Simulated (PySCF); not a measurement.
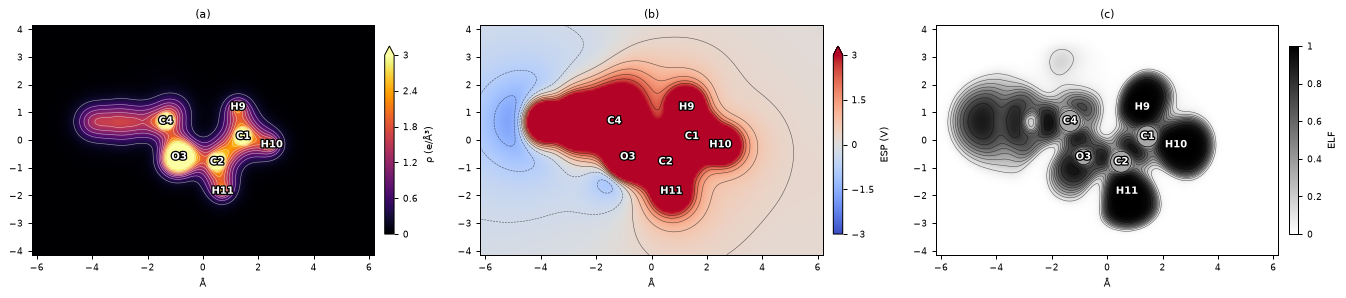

*C5H7NOS. (a) total electron density; (b) molecular electrostatic potential; (c) electron localisation function on the plane of atoms C2, C1 and H10. Grey discs cover the atomic cores in the ELF map.*

Geometry: GFN2-xTB.

The calculation used PySCF 2.14.0, PBE0/pcSseg-1, SCF density, gas phase, non-relativistic.

```xyz
15

C    -2.4172   -0.0755    0.4507
C    -1.7708   -0.7223   -0.5019
O    -0.5191   -0.4840   -0.9908
C     0.1798    0.6180   -0.5137
C     1.3183    0.8866   -1.3605
N     2.2594    1.0911   -1.9755
S     0.8529    0.3633    1.2032
C     1.8887   -1.0889    0.8864
H    -2.0030    0.7507    1.0003
H    -3.4075   -0.3861    0.7240
H    -2.1898   -1.5680   -1.0290
H    -0.4473    1.5174   -0.4372
H     2.7361   -0.8056    0.2681
H     2.2273   -1.4403    1.8554
H     1.2878   -1.8514    0.3987
```

### Read the bonding off the picture.

- Atoms in the plane: C, O and H.
- C–C (1.32 Å): the density is about 2.3 e/Å³ at the midpoint; the ELF peaks at about 0.90 between the atoms; a short, multiple covalent bond.
- C–O (1.36 Å): ρ at the midpoint is about 2.3 e/Å³, with its minimum of 1.9 e/Å³ about 0.5 Å from C; the ELF peaks at about 0.90 between the atoms, as expected for a polar covalent bond.
- C–H (1.07 Å): ρ at the midpoint is about 2 e/Å³; the ELF climbs to about 1 towards the hydrogen, as it does in any bond to H; an ordinary covalent bond to hydrogen.
- The ELF also peaks beside O3 and N6, away from the bonds: lone-pair regions.
- Outside the dense part of the molecule the potential is most negative (−1.7 V) near N6, which lies off the plane.

Timing: the PBE0/pcSseg-1 NMR shielding run behind this (15 atoms in its input) needed 49 s of wall time on one thread of Intel Xeon Platinum 8259CL, with a peak memory of 0.74 GiB. The host was shared, so the time is rough.
